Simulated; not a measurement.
# RuIBr (1T monolayer (Janus)): G0W0 under other settings

Aim: change settings of a G0W0 run on RuIBr (1T monolayer (Janus)) and see what moves.

Calculated with an electronic-structure code; G0W0 on PBE, plane waves, PAW.

## Step 1: The starting structure

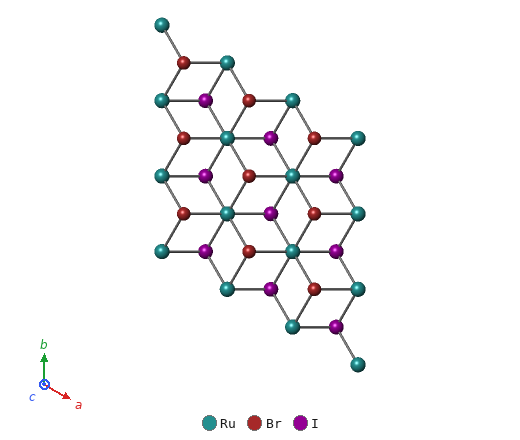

The cell as given, from above (ruthenium teal, bromine red, iodine purple). 3×3×1 cells are drawn. Some periodic images of atoms are drawn too.

The cell holds 3 atoms: 1 Ru, 1 Br and 1 I. Cell: a = 3.905 Å, b = 3.905 Å, c = 28.700 Å, α = 90.0°, β = 90.0°, γ = 120.0°. Vacuum lies along c.

The structure was relaxed with PBE. The runs that relaxed it are not among those shown. Spin-orbit coupling is left out unless a step names it. The default PAW set here is soft_2. Its files were made with PBE. The Coulomb interaction is cut off across the vacuum.

## Step 2: The base run: 6×6×1 mesh, 234 empty bands, screening to 42 eV

G0W0 replaces the xc potential by the self-energy, built once from these orbitals. Only a window of levels is corrected, while the sums run over the empty bands that the input names.

Input file input.yaml:

```yaml
crystal:
  lattice:
    - [3.9048318682, 0.0, 0.0]
    - [-1.9524159341, 3.3816835953, 0.0]
    - [0.0, 0.0, 28.7]
  atoms:
    - { symbol: Ru, position: [0.0, 0.0, 0.4991747344] }
    - { symbol: Br, position: [0.3333333333, 0.6666666667, 0.547480583] }
    - { symbol: I, position: [0.6666666667, 0.3333333333, 0.452519417] }
  periodic: [true, true, false]
kpoints:
  mp_grid: { grid: [6, 6, 1] }
hamiltonian:
  xc: pbe
scf:
  occupations: { method: fixed }
gw:
  n_empty_bands: 234
  ecut_chi: 42.0
  qp_bands: [v2, c2]
  qp_kpoints: band_edges
  screening: { model: contour_deformation }
```

On the command line:

```sh
> dft run input.yaml --threads 8 --pin off --max-ram 13824MiB --backend cpu --events-out ev --progress --plain --runs-dir out
```

Numbers of over 12 decimals in the logs are rounded to 6 here.

What it wrote:

```text
Engine: dft, aarch64-unknown-linux-gnu
Pseudopotentials: kind: paw
Pseudopotential: Ru, paw, valence charge 16, recommended cutoff 420 eV (normal), Ru.paw
Pseudopotential: Br, paw, valence charge 7, recommended cutoff 420 eV (normal), Br.paw
Pseudopotential: I, paw, valence charge 17, recommended cutoff 420 eV (normal), I.paw
Functional definition: PBE
  parameter kappa = 0.804
  parameter beta = 0.066725
  exchange = pbe_x(kappa = kappa, mu = beta*pi^2/3)
  correlation = pbe_c(beta = beta)
Crystal: 3 atoms, lattice volume = 378.981 Å³
Basis set: ecut = 420 eV, 7487 PW (Γ)
Bands: 24, of which v1, the nominal top of the filled ones, is band 20 counted from 1 (19 counted from 0)
Symmetry: 6 space group operations
Space group: P3m1 (ITA 156), of the structure as read, at distance tolerance 7.2e-5 Å
k-points: 7 of 36 (time reversal used)
Non-local potential: Ru, projectors of the file, l = 0: 3, l = 1: 2, l = 2: 2, l = 3: 1
Non-local potential: Br, projectors of the file, l = 0: 2, l = 1: 2, l = 2: 2
Non-local potential: I, projectors of the file, l = 0: 2, l = 1: 2, l = 2: 2, l = 3: 2
PAW form: soft (Blöchl's): semilocal exchange-correlation on the pseudo side does not see the compensation charge
PAW one-centre angular grid: Ru, 590 points (default); XC on 64 Gauss nodes
PAW one-centre angular grid: Br, 110 points (default); XC on 64 Gauss nodes
PAW one-centre angular grid: I, 590 points (default); XC on 64 Gauss nodes
Initial density: superposition of atomic densities (neutral atoms: chi_scale 0, normalization atom), corrected by the library's trained network
Initial wavefunctions: pseudopotential atomic-orbital guess
Functional: x = pbe(κ = 0.804, μ = 0.219515), c = pbe(β = 0.066725)
SCF iter   1: F=—  HF=-16174.849021 eV  |F-HF|=—  |Δ(HF+E_count)|=         —  Δρ=1.75e-3  dr2=1.08e-2  ethr=1.77e-3  ⟨swp⟩=7.7  Hψ=980  notcnv=0  defer=14
preconditioner: auto → Resta (q_TF=auto, 1.876 Å⁻¹)  ε∞=2.2  [insulator: Δε(μ)=1.242 eV  Ē_g=8.313 eV  n_scr=34 (ndim 8)  ℏωp=8.9 eV  f_vac=0.772  ε∞_Penn≈2.2  vacuum switching on, ρ_ref=5.0e-3 e/Å³]
SCF iter   2: F=—  HF=-16174.849664 eV  |F-HF|=—  |Δ(HF+E_count)|=   6.43e-4  Δρ=9.05e-4  dr2=5.26e-3  ethr=2.70e-5  ⟨swp⟩=5.0  Hψ=518  notcnv=0  defer=14
SCF iter   3: F=—  HF=-16174.849315 eV  |F-HF|=—  |Δ(HF+E_count)|=   3.49e-4  Δρ=4.49e-4  dr2=6.88e-4  ethr=1.32e-5  ⟨swp⟩=3.3  Hψ=267  notcnv=0  defer=14
SCF iter   4: F=—  HF=-16174.849700 eV  |F-HF|=—  |Δ(HF+E_count)|=   3.85e-4  Δρ=1.65e-4  dr2=1.27e-4  ethr=1.72e-6  ⟨swp⟩=3.1  Hψ=284  notcnv=0  defer=14
SCF iter   5: F=—  HF=-16174.849821 eV  |F-HF|=—  |Δ(HF+E_count)|=   1.21e-4  Δρ=6.94e-5  dr2=3.95e-5  ethr=3.18e-7  ⟨swp⟩=3.1  Hψ=305  notcnv=0  defer=14
[...]
k-point 1: bands = [... 16 lower, -6.8796, -5.6716, -5.3487, -4.7818, -3.4730, -2.9133, -0.7532, 0.0473]
  k-point 2: bands = [... 16 lower, -7.3020, -5.7084, -5.1769, -4.8980, -3.3955, -2.9727, -0.3141, 0.5731]
  k-point 6: bands = [... 16 lower, -8.2747, -5.5536, -5.0036, -4.9597, -3.5269, -3.2158, 0.9055, 1.4496]
--- G₀W₀: contour deformation, 7 samples at zero and on the imaginary axis and 1 off it, 36 q-points, 234 empty bands' worth ---
  eigenvalues of the whole cell's RPA ε∞ on this k-mesh (on a slab, of 1 + 4πα/V) = 1.1602, 3.1597, 3.1597; static W/v taken at q = 0 is 0.523914
  gw.qp_kpoints: band_edges: 7 of 7 stored k-points solved, in 1 pass; an edge of the gap read off the rows below is read off those points alone
  `?` marks the rows in doubt; gw_qp.tsv's column doubts and the gw_qp event give each row's grounds
    ik  band        ε_KS         Σx   Σc(E_QP)       V_xc       Z   E_QP_lin       E_QP  E_QP is
     0    19     -5.8625   -25.5606     3.9416   -21.8370  0.5963    -5.6505    -5.6444  root ?
     0    20     -4.9675   -24.9822     3.8198   -21.2647  0.6502    -4.8660    -4.8652  root
     0    21     -2.6725   -16.8118    -3.7362   -21.5125  0.6487    -1.5684    -1.7080  root ?
     0    22     -2.6725   -16.8118    -3.7362   -21.5125  0.6487    -1.5684    -1.7080  root ?
     1    19     -5.3487   -25.3490     3.7624   -21.7317  0.6476    -5.2051    -5.2036  root
     1    20     -4.7818   -25.4344     3.7254   -21.8321  0.6631    -4.6597    -4.6588  root
     1    21     -3.4730   -15.7065    -3.4453   -20.1566  0.6943    -2.3625    -2.4682  root ?
     1    22     -2.9133   -16.3801    -3.8351   -21.2183  0.6648    -1.7739    -1.9102  root ?
     2    19     -5.1769   -26.5978     4.0905   -22.7060  0.6449    -4.9808    -4.9781  root
     2    20     -4.8980   -26.5405     4.0032   -22.7238  0.6539    -4.7138    -4.7116  root
     2    21     -3.3955   -16.3541    -3.7589   -21.1465  0.6836    -2.2326    -2.3620  root ?
     2    22     -2.9727   -16.4926    -3.9548   -21.4665  0.6635    -1.8122    -1.9536  root ?
     3    19     -5.2871   -27.2279     4.2337   -23.2489  0.6318    -5.0371    -5.0324  root
     3    20     -5.1386   -26.8741     4.3046   -22.7795  0.6374    -4.9318    -4.9286  root
     3    21     -2.9471   -17.1934    -4.2301   -22.4551  0.6541    -1.7590    -1.9154  root ?
[...]
4    19     -5.1036   -24.7629     3.5721   -21.2904  0.6626    -5.0047    -5.0040  root
     4    20     -4.8801   -26.4194     3.9179   -22.6869  0.6553    -4.6968    -4.6946  root
[...]
5    19     -5.2325   -26.9135     4.1385   -23.0162  0.6358    -4.9955    -4.9913  root
     5    20     -5.0020   -25.8897     3.8989   -22.1401  0.6565    -4.8541    -4.8527  root
     5    21     -3.4150   -16.2082    -3.6083   -20.8364  0.6836    -2.2730    -2.3951  root ?
     5    22     -3.0451   -16.9302    -4.2586   -22.2400  0.6614    -1.8377    -1.9937  root ?
     6    19     -5.0036   -26.2525     3.8409   -22.5979  0.6559    -4.8194    -4.8172  root
     6    20     -4.9597   -26.3792     4.0650   -22.4719  0.6558    -4.8036    -4.8020  root
     6    21     -3.5269   -16.2128    -3.7974   -21.0555  0.6830    -2.3552    -2.4816  root ?
     6    22     -3.2158   -16.4677    -4.2428   -21.7623  0.6724    -2.0038    -2.1640  root ?
[key lines of the parts left out:]
SCF converged after 8 iterations
Free energy (F): -16174.849856 eV
Fermi energy:    -4.781830 eV
```

It took 48 s on 8 threads of Arm Neoverse V1, shared host; peak memory 3.8 GiB.

In the SCF lines HF is the Harris–Foulkes energy and dr2 the Hartree energy of the density residual, in eV; the loop may stop once dr2 is under the threshold and the program's other checks hold. Hψ counts applications of the Hamiltonian.

Numbers from this step:

```yaml
bands_summed: 254
plane_waves_in_the_screening_matrix: 223
q_points_in_the_mesh: 36
g0w0_gap_on_the_mesh: 2.177 eV
k_of_the_valence_top: 0, 0.1667, 0
k_of_the_conduction_bottom: 0.3333, 0.3333, 0
starting_gap_on_the_mesh: 1.255 eV
z_at_the_valence_top: 0.6631
z_at_the_conduction_bottom: 0.6830
least_direct_g0w0_gap_on_the_computed_points: 2.191 eV
```

The gap on the mesh goes from 1.25 eV to 2.18 eV, a correction of +0.92 eV. The program marks an edge row as in doubt. Between the two edge states, bare exchange in place of the xc potential would open the gap by 8.44 eV, and correlation takes back 7.52 eV.

## Step 3: Variant: frequency model

Edit input.yaml of step 2 so:

```diff
@@ -21,2 +21,2 @@
   qp_kpoints: band_edges
-  screening: { model: contour_deformation }
+  screening: { model: godby_needs }
```

What it wrote:

```text
[...]
Crystal: 3 atoms, lattice volume = 378.981 Å³
Basis set: ecut = 420 eV, 7487 PW (Γ)
Bands: 24, of which v1, the nominal top of the filled ones, is band 20 counted from 1 (19 counted from 0)
[... 1 set-up line left out ...]
[...]
k-points: 7 of 36 (time reversal used)
[...]
SCF iter   1: F=—  HF=-16174.849021 eV  |F-HF|=—  |Δ(HF+E_count)|=         —  Δρ=1.75e-3  dr2=1.08e-2  ethr=1.77e-3  ⟨swp⟩=7.7  Hψ=980  notcnv=0  defer=14
[...]
SCF iter   8: F=-16174.849856 eV  HF=-16174.849856 eV  |F-HF|=2.16e-8  |Δ(HF+E_count)|=   7.50e-7  Δρ=1.60e-6  dr2=8.26e-9  ethr=2.50e-10  ⟨swp⟩=18.4  Hψ=1011  notcnv=0
SCF 1 converged in 8 iterations: F = -16174.849856 eV  dr2 = 8.26e-9
[...]
NSCF: frozen V_eff on 7 k-points
G₀W₀ screening: q 1/7
[... further progress lines ...]
SCF converged after 8 iterations
Free energy (F): -16174.849856 eV
[...]
Internal energy: -16174.849856 eV  (E = F + TS)
E sigma→0 (E₀):  -16174.849856 eV
Fermi energy:    -4.781830 eV
[...]
--- Band table (eV; the first three rows and the last of 7) ---
  k-point 0: bands = [... 16 lower, -6.7585, -5.8625, -5.8625, -4.9675, -2.6725, -2.6725, -1.3231, -0.4468]
  k-point 1: bands = [... 16 lower, -6.8796, -5.6716, -5.3487, -4.7818, -3.4730, -2.9133, -0.7532, 0.0473]
  k-point 2: bands = [... 16 lower, -7.3020, -5.7084, -5.1769, -4.8980, -3.3955, -2.9727, -0.3141, 0.5731]
  k-point 6: bands = [... 16 lower, -8.2747, -5.5536, -5.0036, -4.9597, -3.5269, -3.2158, 0.9055, 1.4496]
--- G₀W₀: ω_p = 32.8739 eV, 36 q-points, 234 empty bands' worth ---
[...]
GN-PPA: 881952/1955203 pairs with Re ω̃² < 0 across q-mesh
[...]
0    19     -5.8625   -25.5606     3.8858   -21.8370  0.7588    -5.7005    -5.7003  root
     0    20     -4.9675   -24.9822     3.8242   -21.2647  0.7679    -4.8609    -4.8608  root
     0    21     -2.6725   -16.8118    -3.3050   -21.5125  0.7819    -1.2605    -1.2769  root
     0    22     -2.6725   -16.8118    -3.3050   -21.5125  0.7819    -1.2605    -1.2769  root
     1    19     -5.3487   -25.3490     3.7625   -21.7317  0.7677    -5.2037    -5.2034  root
     1    20     -4.7818   -25.4344     3.7559   -21.8321  0.7704    -4.6285    -4.6283  root
     1    21     -3.4730   -15.7065    -3.2035   -20.1566  0.7872    -2.2142    -2.2263  root
     1    22     -2.9133   -16.3801    -3.4623   -21.2183  0.7824    -1.5214    -1.5374  root
[...]
6    19     -5.0036   -26.2525     3.8717   -22.5979  0.7666    -4.7869    -4.7865  root
     6    20     -4.9597   -26.3792     4.0957   -22.4719  0.7665    -4.7716    -4.7713  root
     6    21     -3.5269   -16.2128    -3.5124   -21.0555  0.7811    -2.1816    -2.1965  root
     6    22     -3.2158   -16.4677    -3.8846   -21.7623  0.7794    -1.7881    -1.8058  root
```

Wall time 48 s (8 threads); peak memory 3.7 GiB.

The G0W0 gap on the mesh is 2.402 eV.

Against the base:

```
        setting                 base       variant
frequency model  contour deformation  plasmon pole
```

```
                                    quantity  variant   base
                    starting gap on the mesh    1.255  1.255
                        G0W0 gap on the mesh    2.402  2.177
least direct G0W0 gap on the computed points    2.402  2.191
                        Z at the valence top    0.770  0.663
                  Z at the conduction bottom    0.787  0.683
```

## Step 4: Outcome

```yaml
base: 2.18 eV, 48 s
frequency_model: 2.40 eV, 48 s
```

What this shows: Frequency model: the gap moves by +0.22 eV. All runs here use a coarse mesh and modest cutoffs; they test settings and are not final values. The mesh in the plane is coarse for a sheet; gap and any exciton binding can still move on denser ones. The runs have no spin polarisation. For a closed low-spin shell that is the natural state; where a d or f shell is open it is a constraint, and the gap is then not the crystal's own. With d states at the gap, one-shot GW leans hard on its start. The many-body steps are scalar-relativistic: spin-orbit coupling is not in them. The program marks a band-edge row as in doubt, so the gap is less sure than its digits.

[Paths, hosts, dates, memory and timing lines, banners, echoed tables and standing remarks are left out of the program output.]

[Logs are printed without paths, hosts, clocks, repeated set-up lines and the standing remarks that a program may print on its own settings, such as how far it seeks lower states.]

[Runs of the session that timed out or met a known fault of the program may be left out.]

[Cells called generated may have been cut or substituted from an entry of the Crystallography Open Database or the Materials Project.]

[Hosts, paths, dates, database ids (printed as entryN), source tags and the programs' standing remarks are cut or masked in the printed files.]
